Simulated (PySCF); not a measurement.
**Two runs on NoNH₃**

System: NoNH₃, charge +2.
Method of the first run: RKS PBE0, No Stuttgart RSC 1997 with ECP60, N def2-SVP, H def2-SVP; non-relativistic Hamiltonian with a scalar-relativistic core potential; density fitting (PySCF 2.14.0).

Text and figures count atoms from 1; the logs count them from 0 in places.

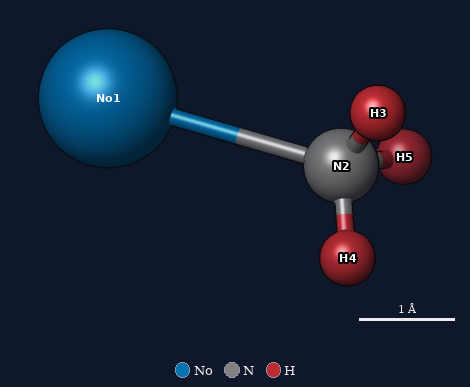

Figure 1. The structure as given in the input (ball-and-stick view, seen at a tilt; atoms are numbered from 1 in the order of the input). Sticks mark near contacts. Bond lengths as drawn: H–N 1.02 Å and N–No 2.64 Å.

## Input file, the first run
```python
mol = gto.M(atom='''
No     0.00000     0.00000     0.00000
N      0.00000     0.00000     2.63800
H      0.93920     0.00000     3.03600
H     -0.46960     0.81330     3.03600
H     -0.46960    -0.81330     3.03600''',
    basis={'No': 'Stuttgart RSC 1997', 'N': 'def2-SVP', 'H': 'def2-SVP'},
    ecp={'No': 'Stuttgart RSC 1997'},
    charge=2, spin=0)
mf = dft.RKS(mol, xc='PBE0')
mf.grids.atom_grid = (50, 194)  # f atoms: at least (60, 302), unpruned
mf = mf.density_fit()  # No AutoAux, N def2-universal-JKFIT, H def2-universal-JKFIT
mf.conv_tol = 1e-08; mf.max_cycle = 55
mf.kernel(dm0)
```

The script is an equivalent of the set-up of the self-consistent field. The run itself was carried out by a driver, which started from the orbitals of the step before it where there was one and computed the further properties.

Command:
```bash
OMP_NUM_THREADS=2 python <driver script>
```

Hardware: 2 threads of Arm Neoverse V2, 24 GiB of memory available, shared host.

## Output (the first run)
```
init E= -1004.07218375909
  HOMO = -0.770678307592444  LUMO = -0.542448303590323  gap/eV = 6.21045
cycle= 1 E= -1004.24843246739  delta_E= -0.176  |g|= 0.477  |ddm|= 1.72
  HOMO = -0.632946026763268  LUMO = -0.458761558446053  gap/eV = 4.73980
cycle= 2 E= -1004.19822143808  delta_E= 0.0502  |g|= 1.04  |ddm|= 0.827
  HOMO = -0.69671665988816  LUMO = -0.470446087283008  gap/eV = 6.15714
cycle= 3 E= -1004.28279922675  delta_E= -0.0846  |g|= 0.25  |ddm|= 0.903
  HOMO = -0.717733612337339  LUMO = -0.474810086518083  gap/eV = 6.61029
cycle= 4 E= -1004.2875219167  delta_E= -0.00472  |g|= 0.0684  |ddm|= 0.307
  HOMO = -0.716327796637788  LUMO = -0.477145631460036  gap/eV = 6.50848
cycle= 5 E= -1004.28806016532  delta_E= -0.000538  |g|= 0.00447  |ddm|= 0.0418
  HOMO = -0.716394944572741  LUMO = -0.477264596604886  gap/eV = 6.50707
cycle= 6 E= -1004.28806213198  delta_E= -1.97e-06  |g|= 0.00109  |ddm|= 0.00433
  HOMO = -0.716456240378413  LUMO = -0.477234171840855  gap/eV = 6.50956
cycle= 7 E= -1004.28806231216  delta_E= -1.8e-07  |g|= 0.000391  |ddm|= 0.00128
  HOMO = -0.716478867740836  LUMO = -0.477224415022491  gap/eV = 6.51045
cycle= 8 E= -1004.28806234448  delta_E= -3.23e-08  |g|= 7.45e-05  |ddm|= 0.000456
  HOMO = -0.716484648292198  LUMO = -0.477222709869569  gap/eV = 6.51065
cycle= 9 E= -1004.28806234647  delta_E= -1.99e-09  |g|= 3.1e-05  |ddm|= 0.000191
  HOMO = -0.716483067606404  LUMO = -0.477224232707627  gap/eV = 6.51056
Extra cycle  E= -1004.28806234626  delta_E= 2.07e-10  |g|= 9.05e-05  |ddm|= 7.55e-05
converged SCF energy = -1004.28806234626
```

For the second run the input was changed thus:
```diff
-No     0.00000     0.00000     0.00000
-N      0.00000     0.00000     2.63800
-H      0.93920     0.00000     3.03600
-H     -0.46960     0.81330     3.03600
-H     -0.46960    -0.81330     3.03600''',
+No    -0.00000     0.00000    -0.15464
+N      0.00000    -0.00000     2.27606
+H      0.93495     0.00004     2.71041
+H     -0.46751     0.80967     2.71041
+H     -0.46745    -0.80971     2.71041''',
```

Predict how the results change.

With the same method and basis, the second run lies 2.7 kcal/mol lower. The HOMO goes from −19.50 to −19.66 eV. The LUMO goes from −12.99 to −12.84 eV. The number of SCF iterations is the same.

## Output (the second run)
```
init E= -1004.07061698154
  HOMO = -0.803856173287581  LUMO = -0.540128794921884  gap/eV = 7.17639
cycle= 1 E= -1004.24400399202  delta_E= -0.173  |g|= 0.523  |ddm|= 1.75
  HOMO = -0.638939438662589  LUMO = -0.450072495530282  gap/eV = 5.13933
cycle= 2 E= -1004.18609503795  delta_E= 0.0579  |g|= 1.14  |ddm|= 0.89
  HOMO = -0.709719947333551  LUMO = -0.463876272001876  gap/eV = 6.68975
cycle= 3 E= -1004.28535471455  delta_E= -0.0993  |g|= 0.289  |ddm|= 0.972
  HOMO = -0.715618167840916  LUMO = -0.469069271619226  gap/eV = 6.70894
cycle= 4 E= -1004.2917953565  delta_E= -0.00644  |g|= 0.0704  |ddm|= 0.344
  HOMO = -0.722603708393646  LUMO = -0.471651488497045  gap/eV = 6.82876
cycle= 5 E= -1004.29234853259  delta_E= -0.000553  |g|= 0.00402  |ddm|= 0.0417
  HOMO = -0.722603523691555  LUMO = -0.471766872789949  gap/eV = 6.82561
cycle= 6 E= -1004.29235030025  delta_E= -1.77e-06  |g|= 0.000939  |ddm|= 0.00516
  HOMO = -0.722641857154132  LUMO = -0.471749275629985  gap/eV = 6.82713
cycle= 7 E= -1004.2923504394  delta_E= -1.39e-07  |g|= 0.000259  |ddm|= 0.00123
  HOMO = -0.722637647674506  LUMO = -0.47174219687362  gap/eV = 6.82721
cycle= 8 E= -1004.29235045797  delta_E= -1.86e-08  |g|= 0.000117  |ddm|= 0.000474
  HOMO = -0.722635890289843  LUMO = -0.471742647501706  gap/eV = 6.82715
cycle= 9 E= -1004.29235046134  delta_E= -3.37e-09  |g|= 3.59e-05  |ddm|= 0.000186
  HOMO = -0.722644340867597  LUMO = -0.471744404219166  gap/eV = 6.82734
Extra cycle  E= -1004.29235046104  delta_E= 3.03e-10  |g|= 0.000109  |ddm|= 8.69e-05
converged SCF energy = -1004.29235046104
```

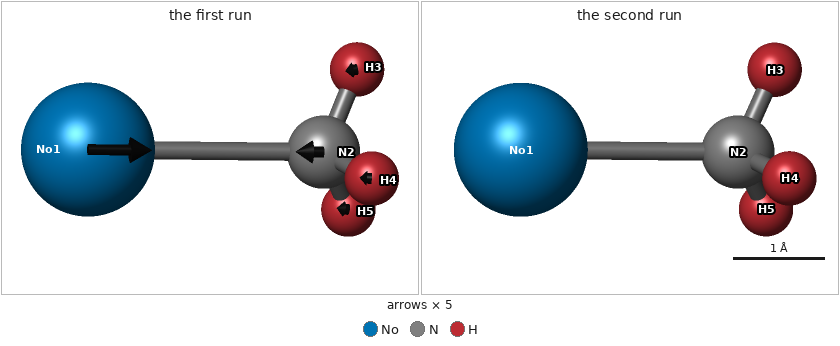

Figure 2. The two input geometries at one scale (ball-and-stick view, seen at a tilt). The black arrows on the first give the shifts of the atoms after the best rigid fit, magnified 5 times. The largest move after the best rigid fit is that of No1, 0.14 Å. Largest moves by element: No 0.14 Å, N 0.06 Å, H 0.03 Å. Among the contacts that change: No1–N2 2.638 → 2.431 Å, N2–H3 1.020 → 1.031 Å.

## The two runs side by side

```csv
quantity,the first run,the second run
outcome,converged,converged
total energy (hartree),−1004.288062,−1004.292350
HOMO (eV),−19.50,−19.66
LUMO (eV),−12.99,−12.84
SCF iterations,9,9
basis functions,116,116
wall time (shared host),14 s,1.9 s
```
